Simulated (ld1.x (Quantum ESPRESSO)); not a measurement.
# An ultrasoft potential for Mn, from input to tests

Aim: build the potential from the settings below, then test how well it stands in for the atom: other configurations, scattering, ghost states and the plane-wave cutoff that it needs.

Program: ld1.x (Quantum ESPRESSO) 7.5. Reference atom: PBEsol, scalar-relativistic, spherical and spin-unpolarised. All values are calculated.

## Step 1: Settings

The settings as typed:

| Property | Result |
| --- | --- |
| element | manganese (Mn, Z = 25) |
| type | ultrasoft |
| frozen core | [Ne] |
| valence charge | 15 |
| reference configuration | 3s2 3p6 3d5 4s2 4p0 |
| partial waves | 3s (bound): rcut 1.20, rcutus 1.40 bohr; 4s (bound): rcut 1.20, rcutus 1.40 bohr; 3p (bound): rcut 1.30, rcutus 1.45 bohr; 4p (bound, empty): rcut 1.30, rcutus 1.45 bohr; 3d (bound): rcut 1.20, rcutus 1.50 bohr; 3d channel at -0.1 Ry: rcut 1.20, rcutus 1.50 bohr |
| local potential | all-electron potential smoothed inside 1.30 bohr (lloc = -1) |
| core correction | a·sin(br)/r model core inside 1.10 bohr |
| augmentation charge | PSQ, inside the norm-conserving radii |

An earlier all-electron run gives the scale for the radii.

All-electron outer shells of the reference configuration (PBEsol, scalar-relativistic, ld1.x):

| shell | level (eV) | outermost node (bohr) | outermost maximum (bohr) |
| --- | --- | --- | --- |
| 2s | -743.11 | 0.08 | 0.23 |
| 2p | -629.76 | – | 0.19 |
| 3s | -85.64 | 0.34 | 0.74 |
| 3p | -54.48 | 0.31 | 0.75 |
| 3d | -6.79 | – | 0.76 |
| 4s | -5.12 | 1.05 | 2.51 |
| 4p | -1.35 | 1.16 | 3.38 |

## Step 2: Generating the potential

File Mn.in:

```
 &input
   title='Mn', zed=25., rel=1, dft='PBESOL', iswitch=3,
   config='[Ar] 3d5 4s2 4p0',
   nld=3, rlderiv=1.65, eminld=-8.0, emaxld=5.0, deld=0.04
 /
 &inputp
   pseudotype=3, tm=.true., lloc=-1, rcloc=1.30,
   nlcc=.true., rcore=1.10,
   which_augfun='PSQ', rmatch_augfun_nc=.true.,
   file_pseudopw='Mn.UPF', file_wfcaegen='ae.wfc', file_wfcncgen='nc.wfc', file_beta='beta', file_chi='chi', file_wfcusgen='us.wfc'
 /
6
3S  1  0   2.00   0.00  1.20  1.40  0.0
4S  2  0   2.00   0.00  1.20  1.40  0.0
3P  2  1   6.00   0.00  1.30  1.45  0.0
4P  3  1   0.00   0.00  1.30  1.45  0.0
3D  3  2   5.00   0.00  1.20  1.50  0.0
3D  3  2   0.00  -0.10  1.20  1.50  0.0
 &test
   configts(1)='3s2 3p6 3d5 4s2 4p0'
 /
```

The run is started by

```bash
$ ld1.x < Mn.in > Mn.out
```

Output in Mn.out (without the banner and most projector matrices):

```text
     Program LD1 v.7.5
     --------------------------- All-electron run ----------------------------

     Mn
     scalar relativistic calculation

     atomic number is 25.00
     dft =PBESOL   lsd =0 sic =0 latt =0  beta=0.20 tr2=1.0E-14
     Exchange-correlation= PBESOL
                           (   1   4  10   8   0   0   0)
     mesh =1187 r(mesh) = 100.09544 a.u. xmin = -7.00 dx = 0.01250
     1 Ry =  13.60569312 eV, c = 137.03599908

     n l     nl                  e(Ry)          e(Ha)          e(eV)
     1 0     1S 1( 2.00)      -472.0547      -236.0274     -6422.6318
     2 0     2S 1( 2.00)       -54.6174       -27.3087      -743.1073
     2 1     2P 1( 6.00)       -46.2864       -23.1432      -629.7589
     3 0     3S 1( 2.00)        -6.2947        -3.1474       -85.6441
     3 1     3P 1( 6.00)        -4.0044        -2.0022       -54.4824
     3 2     3D 1( 5.00)        -0.4993        -0.2497        -6.7940
     4 0     4S 1( 2.00)        -0.3766        -0.1883        -5.1246
     4 1     4P 1( 0.00)        -0.0990        -0.0495        -1.3473

     final scf error:  8.7E-15 reached in  28 iterations

     Etot =   -2314.330920 Ry,   -1157.165460 Ha,  -31488.076280 eV

     Ekin =    2339.588539 Ry,    1169.794269 Ha,   31831.723693 eV
     Encl =   -5527.166570 Ry,   -2763.583285 Ha,  -75200.932189 eV
     Eh   =     974.781424 Ry,     487.390712 Ha,   13262.576924 eV
     Exc  =    -101.534313 Ry,     -50.767157 Ha,   -1381.444708 eV

     normalization and overlap integrals

     s(1S/1S) =  1.000000  <r> =   0.0609  <r2> =    0.0050  r(max) =   0.0400
     s(2S/2S) =  1.000000  <r> =   0.2797  <r2> =    0.0924  r(max) =   0.2331
     s(2P/2P) =  1.000000  <r> =   0.2473  <r2> =    0.0752  r(max) =   0.1885
     s(3S/3S) =  1.000000  <r> =   0.8522  <r2> =    0.8387  r(max) =   0.7361
     s(3P/3P) =  1.000000  <r> =   0.9048  <r2> =    0.9664  r(max) =   0.7547
     s(3D/3D) =  1.000000  <r> =   1.2237  <r2> =    2.0297  r(max) =   0.7642
     s(4S/4S) =  1.000000  <r> =   3.0808  <r2> =   11.0264  r(max) =   2.5058
     s(4P/4P) =  1.000000  <r> =   4.4782  <r2> =   24.1204  r(max) =   3.3825

     ------------------------ End of All-electron run ------------------------

     --------------------- Generating US pseudopotential ---------------------

      Generating local potential from pseudized AE potential:
      Matching radius rcloc =   1.3000

      Local pseudo, rcloc= 1.292 Estimated cut-off energy=    14.86 Ry

      Computing core charge for nlcc:

       r > 1.11 : true rho core
       r < 1.11 : rho core = a sin(br)/r    a=   0.01  b=   2.64

      Integrated core pseudo-charge :   0.00
      Wfc-us  3S rcutus= 1.393  Estimated cut-off energy=    27.82 Ry
      Wfc-us  4S rcutus= 1.393  Estimated cut-off energy=    56.63 Ry
      Wfc-us  3P rcutus= 1.464  Estimated cut-off energy=    39.20 Ry
      Wfc-us  4P rcutus= 1.464  Estimated cut-off energy=    72.89 Ry
      Wfc-us  3D rcutus= 1.501  Estimated cut-off energy=    51.22 Ry
      Wfc-us  3D rcutus= 1.501  Estimated cut-off energy=    54.00 Ry

     Q pseudized with Bessel functions
     Expected ecutrho=     284.3846 due to l1=  2   l2=  2

     ------------------- End of pseudopotential generation -------------------

     [... the all-electron block is printed once more ...]


     Computing logarithmic derivative in   1.64855
     Computing logarithmic derivative in   1.64855
     Computing the partial wave expansion
     R is outside the sphere for l=    0 j= 0.00
     R is outside the sphere for l=    0 j= 0.00
     R is outside the sphere for l=    1 j= 0.00
     R is outside the sphere for l=    1 j= 0.00
     R is outside the sphere for l=    2 j= 0.00
     R is outside the sphere for l=    2 j= 0.00

     ---------------------- Testing the pseudopotential ----------------------

     Mn
     scalar relativistic calculation

     atomic number is 25.00   valence charge is 15.00
     dft =PBESOL   lsd =0 sic =0 latt =0  beta=0.20 tr2=1.0E-14
     mesh =1187 r(mesh) = 100.09544 xmin = -7.00 dx = 0.01250

     n l     nl             e AE (Ry)        e PS (Ry)    De AE-PS (Ry)
     1 0     3S   1( 2.00)       -6.29472       -6.29468       -0.00005
     2 1     3P   1( 6.00)       -4.00438       -4.00434       -0.00004
     3 2     3D   1( 5.00)       -0.49935       -0.49932       -0.00003
     2 0     4S   1( 2.00)       -0.37665       -0.37664       -0.00001
     3 1     4P   1( 0.00)       -0.09902       -0.09902       -0.00001

     eps = 6.6E-15  iter =  8

     Etot =   -2314.330920 Ry,   -1157.165460 Ha,  -31488.076280 eV
     Etotps =  -211.294501 Ry,    -105.647251 Ha,   -2874.808143 eV

     Ekin =      59.377273 Ry,      29.688636 Ha,     807.868949 eV
     Encl =    -453.764427 Ry,    -226.882213 Ha,   -6173.779539 eV
     Ehrt =     178.339680 Ry,      89.169840 Ha,    2426.434952 eV
     Ecxc =     -22.306288 Ry,     -11.153144 Ha,    -303.492510 eV
     (Ecc =      -0.000690 Ry,      -0.000345 Ha,      -0.009389 eV)
     Epseu=      27.059261 Ry,      13.529631 Ha,     368.160005 eV

     ---------------------- End of pseudopotential test ----------------------
```

Run time: 1.8 s. Hardware: 1 thread of Neoverse-V1, shared host. This counts the later configuration tests of the new file too.

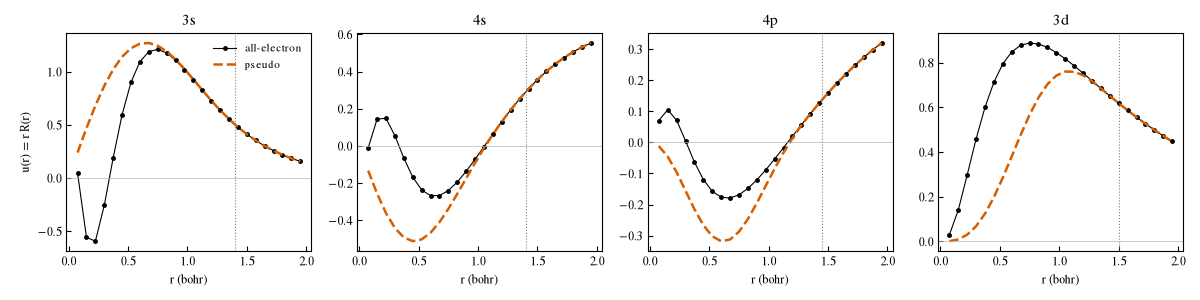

Bound waves of the atom and their pseudo partners (3s, 4s, 4p, 3d), with the matching radii dotted. The curves join 26 sampled radii, too few to resolve the innermost nodes.

## Step 3: Transferability test

File Mn.test.in:

```
 &input
   title='Mn', zed=25., rel=1, dft='PBESOL', iswitch=2,
   config='[Ar] 3d5 4s2 4p0'
 /
 &test
   file_pseudo='Mn.UPF', nconf=8,
   configts(1)='3s2 3p6 3d5 4s2 4p0',
   configts(2)='3s2 3p6 3d5 4s1 4p0',
   configts(3)='3s2 3p6 3d5 4s0 4p0',
   configts(4)='3s2 3p6 3d4 4s0 4p0',
   configts(5)='3s2 3p6 3d3 4s0 4p0',
   configts(6)='3s2 3p6 3d5 4s1.5 4p0',
   configts(7)='3s2 3p6 3d5 4s1 4p1',
   configts(8)='3s2 3p6 3d4 4s2 4p1'
 /
```

The run is started by

```bash
$ ld1.x < Mn.test.in > Mn.test.out
```

Mn.test.out, the pseudopotential blocks:

```text
     ---------------------- Testing the pseudopotential ----------------------

     Mn
     scalar relativistic calculation

     atomic number is 25.00   valence charge is 15.00
     dft =PBESOL   lsd =0 sic =0 latt =0  beta=0.20 tr2=1.0E-14
     mesh =1187 r(mesh) = 100.09544 xmin = -7.00 dx = 0.01250

     n l     nl             e AE (Ry)        e PS (Ry)    De AE-PS (Ry)
     1 0     3S   1( 2.00)       -6.29472       -6.29468       -0.00005
     2 1     3P   1( 6.00)       -4.00438       -4.00434       -0.00004
     3 2     3D   1( 5.00)       -0.49935       -0.49932       -0.00003
     2 0     4S   1( 2.00)       -0.37665       -0.37664       -0.00001
     3 1     4P   1( 0.00)       -0.09902       -0.09902       -0.00001

     eps = 5.9E-15  iter = 10

     Etot =   -2314.330920 Ry,   -1157.165460 Ha,  -31488.076280 eV
     Etotps =  -211.294500 Ry,    -105.647250 Ha,   -2874.808120 eV

     Ekin =      59.377274 Ry,      29.688637 Ha,     807.868971 eV
     Encl =    -453.764426 Ry,    -226.882213 Ha,   -6173.779534 eV
     Ehrt =     178.339679 Ry,      89.169840 Ha,    2426.434945 eV
     Ecxc =     -22.306288 Ry,     -11.153144 Ha,    -303.492510 eV
     (Ecc =      -0.000690 Ry,      -0.000345 Ha,      -0.009389 eV)
     Epseu=      27.059262 Ry,      13.529631 Ha,     368.160008 eV

     ---------------------- End of pseudopotential test ----------------------

     ---------------------- Testing the pseudopotential ----------------------

     Mn
     [...]
     n l     nl             e AE (Ry)        e PS (Ry)    De AE-PS (Ry)
     1 0     3S   1( 2.00)       -6.89962       -6.89862       -0.00100
     2 1     3P   1( 6.00)       -4.61021       -4.60838       -0.00183
     3 2     3D   1( 5.00)       -1.09763       -1.09756       -0.00006
     2 0     4S   1( 1.00)       -0.87298       -0.87310        0.00012
     3 1     4P   1( 0.00)       -0.52585       -0.52612        0.00026

     eps = 4.1E-15  iter =  9

     Etot =   -2313.711153 Ry,   -1156.855577 Ha,  -31479.643927 eV
     Etotps =  -210.674638 Ry,    -105.337319 Ha,   -2866.374469 eV
     dEtot_ae =       0.619766 Ry
     dEtot_ps =       0.619862 Ry,   Delta E=      -0.000095 Ry

     [...]
     ---------------------- End of pseudopotential test ----------------------

     ---------------------- Testing the pseudopotential ----------------------

     Mn
     [...]
     n l     nl             e AE (Ry)        e PS (Ry)    De AE-PS (Ry)
     1 0     3S   1( 2.00)       -7.60106       -7.59856       -0.00250
     2 1     3P   1( 6.00)       -5.31193       -5.30740       -0.00452
     3 2     3D   1( 5.00)       -1.78459       -1.78444       -0.00015
     2 0     4S   1( 0.00)       -1.41309       -1.41363        0.00054
     3 1     4P   1( 0.00)       -1.00490       -1.00627        0.00137

     eps = 5.8E-15  iter = 10

     Etot =   -2312.571083 Ry,   -1156.285542 Ha,  -31464.132484 eV
     Etotps =  -209.534177 Ry,    -104.767089 Ha,   -2850.857711 eV
     dEtot_ae =       1.759837 Ry
     dEtot_ps =       1.760323 Ry,   Delta E=      -0.000486 Ry

     [...]
     ---------------------- End of pseudopotential test ----------------------

     ---------------------- Testing the pseudopotential ----------------------

     Mn
     [...]
     n l     nl             e AE (Ry)        e PS (Ry)    De AE-PS (Ry)
     1 0     3S   1( 2.00)       -8.93365       -8.93212       -0.00153
     2 1     3P   1( 6.00)       -6.62501       -6.62616        0.00116
     3 2     3D   1( 4.00)       -3.02539       -3.02228       -0.00311
     2 0     4S   1( 0.00)       -2.19616       -2.19557       -0.00059
     3 1     4P   1( 0.00)       -1.70098       -1.70371        0.00273

     eps = 9.2E-15  iter = 24

     Etot =   -2310.183860 Ry,   -1155.091930 Ha,  -31431.652658 eV
     Etotps =  -207.148532 Ry,    -103.574266 Ha,   -2818.399355 eV
     dEtot_ae =       4.147060 Ry
     dEtot_ps =       4.145968 Ry,   Delta E=       0.001092 Ry

     [...]
     ---------------------- End of pseudopotential test ----------------------

     ---------------------- Testing the pseudopotential ----------------------

     Mn
     [...]
     n l     nl             e AE (Ry)        e PS (Ry)    De AE-PS (Ry)
     1 0     3S   1( 2.00)      -10.45346      -10.46029        0.00682  !
     2 1     3P   1( 6.00)       -8.12105       -8.13998        0.01893  !
     3 2     3D   1( 3.00)       -4.46030       -4.45892       -0.00138
     2 0     4S   1( 0.00)       -3.08143       -3.07772       -0.00372
     3 1     4P   1( 0.00)       -2.50771       -2.51661        0.00890  !

     eps = 5.8E-15  iter = 13

     Etot =   -2306.455933 Ry,   -1153.227966 Ha,  -31380.931622 eV
     Etotps =  -203.423618 Ry,    -101.711809 Ha,   -2767.719324 eV
     dEtot_ae =       7.874987 Ry
     dEtot_ps =       7.870881 Ry,   Delta E=       0.004106 Ry

     [...]
     ---------------------- End of pseudopotential test ----------------------

     ---------------------- Testing the pseudopotential ----------------------

     Mn
     [...]
     n l     nl             e AE (Ry)        e PS (Ry)    De AE-PS (Ry)
     1 0     3S   1( 2.00)       -6.58356       -6.58309       -0.00047
     2 1     3P   1( 6.00)       -4.29372       -4.29288       -0.00083
     3 2     3D   1( 5.00)       -0.78570       -0.78566       -0.00004
     2 0     4S   1( 1.50)       -0.61733       -0.61736        0.00003
     3 1     4P   1( 0.00)       -0.30280       -0.30287        0.00007

     eps = 9.3E-15  iter = 11

     Etot =   -2314.083187 Ry,   -1157.041593 Ha,  -31484.705701 eV
     Etotps =  -211.046739 Ry,    -105.523370 Ha,   -2871.437171 eV
     dEtot_ae =       0.247733 Ry
     dEtot_ps =       0.247760 Ry,   Delta E=      -0.000027 Ry

     [...]
     ---------------------- End of pseudopotential test ----------------------

     ---------------------- Testing the pseudopotential ----------------------

     Mn
     [...]
     n l     nl             e AE (Ry)        e PS (Ry)    De AE-PS (Ry)
     1 0     3S   1( 2.00)       -6.41386       -6.41384       -0.00003
     2 1     3P   1( 6.00)       -4.12378       -4.12366       -0.00012
     3 2     3D   1( 5.00)       -0.61356       -0.61369        0.00013
     2 0     4S   1( 1.00)       -0.44865       -0.44861       -0.00004
     3 1     4P   1( 1.00)       -0.15564       -0.15561       -0.00003

     eps = 3.6E-15  iter = 14

     Etot =   -2314.045442 Ry,   -1157.022721 Ha,  -31484.192156 eV
     Etotps =  -211.009008 Ry,    -105.504504 Ha,   -2870.923804 eV
     dEtot_ae =       0.285478 Ry
     dEtot_ps =       0.285492 Ry,   Delta E=      -0.000014 Ry

     [...]
     ---------------------- End of pseudopotential test ----------------------

     ---------------------- Testing the pseudopotential ----------------------

     Mn
     [...]
     n l     nl             e AE (Ry)        e PS (Ry)    De AE-PS (Ry)
     1 0     3S   1( 2.00)       -6.82818       -6.83353        0.00535  !
     2 1     3P   1( 6.00)       -4.52257       -4.53282        0.01024  !
     3 2     3D   1( 4.00)       -0.95585       -0.95690        0.00105
     2 0     4S   1( 2.00)       -0.52892       -0.52886       -0.00007
     3 1     4P   1( 1.00)       -0.19238       -0.19184       -0.00053

     eps = 9.8E-15  iter = 16

     Etot =   -2313.755543 Ry,   -1156.877772 Ha,  -31480.247880 eV
     Etotps =  -210.718810 Ry,    -105.359405 Ha,   -2866.975468 eV
     dEtot_ae =       0.575377 Ry
     dEtot_ps =       0.575689 Ry,   Delta E=      -0.000313 Ry

     [...]
     ---------------------- End of pseudopotential test ----------------------
```

Energies count from the reference configuration 3s2 3p6 3d5 4s2 4p0; the error is all-electron less pseudo.

| valence configuration | charge | ΔE all-electron (eV) | error AE − PS (meV) |
| --- | --- | --- | --- |
| 3s2 3p6 3d5 4s1 4p0 | +1 | 8.432 | -1.3 |
| 3s2 3p6 3d5 4s0 4p0 | +2 | 23.944 | -6.6 |
| 3s2 3p6 3d4 4s0 4p0 | +3 | 56.424 | +15 |
| 3s2 3p6 3d3 4s0 4p0 | +4 | 107.145 | +56 |
| 3s2 3p6 3d5 4s1.5 4p0 | +0.5 | 3.371 | -0.4 |
| 3s2 3p6 3d5 4s1 4p1 | 0 | 3.884 | -0.2 |
| 3s2 3p6 3d4 4s2 4p1 | 0 | 7.828 | -4.3 |

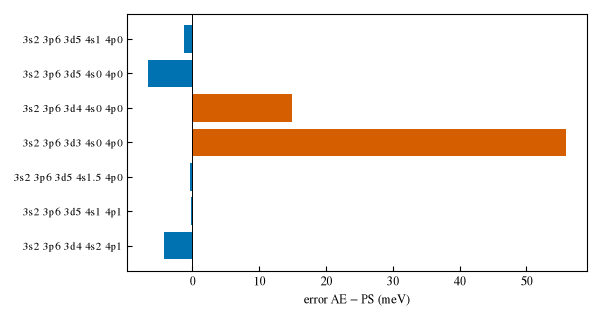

Error of the potential in each test configuration.

## Step 4: Scattering by logarithmic derivatives

Taken from the files of the generation run. The phase is arctan(r·u′/u) with u = r·R, unwrapped, with energies in Ry. A pole is an energy at which the radial function vanishes at the test radius. The pseudo phase is shifted by a multiple of π to meet the all-electron one at the reference energy. Levels narrower than the energy grid can be missing from the poles. Left out: p, where the overlap operator is not positive , so their phases aren't trusted. The last column is the largest difference on the grid between −1 and +1 Ry.

| channel | radius (bohr) | reference (Ry) | poles AE | poles PS | window around the reference with phases within 0.05 rad (Ry) | largest difference near zero (rad) |
| --- | --- | --- | --- | --- | --- | --- |
| s | 1.65 | -0.38 | -5.86 | -5.86 | the whole range | 0.000 |
| d | 1.65 | -0.50 | 0.55 | 0.55 | the whole range | 0.000 |

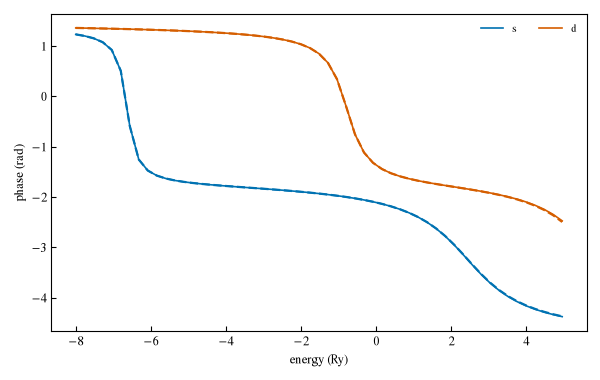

All-electron (solid) and pseudo (dashed) phases against energy.

## Step 5: Cutoff and ghost test in a Bessel basis

A separate test, outside the generator: the pseudo-atom's Hamiltonian at the reference potential is diagonalised in spherical Bessel functions j_l(qr) that vanish at 20 bohr, with q² up to the cutoff.

No cutoffs are read. The overlap operator is not positive in p (lowest eigenvalue -0.063), so the test is not defined there. The ghost test is not conclusive.

## Step 6: Summary of results

```
                                                quantity                             value
                                                 cutoffs                    not determined
                                            bound ghosts                    not determined
                            largest test error (AE − PS)  +56 meV, for 3s2 3p6 3d3 4s0 4p0
largest phase difference near zero energy, channels read                         0.000 rad
         lowest eigenvalue of the overlap (Bessel basis)                        -0.063 (p)
               density cutoff estimated by the generator                            284 Ry
```

**Reading.** The overlap operator is not positive definite in p, so a plane-wave run would break down once the basis is large enough. The worst unpolarised test, 3s2 3p6 3d3 4s0 4p0, is off by 56 meV on 107.1 eV; by total energies transferability rates as fair. That test lies far up in energy; among those under 40 eV, nearer to bonding, the largest error is 6.6 meV. No cutoffs are read. Ghosts could not be judged. Near zero energy the phases of the channels with partial waves that could be evaluated agree within 0.001 rad. These are tests on the free atom; a crystal test is still owed.
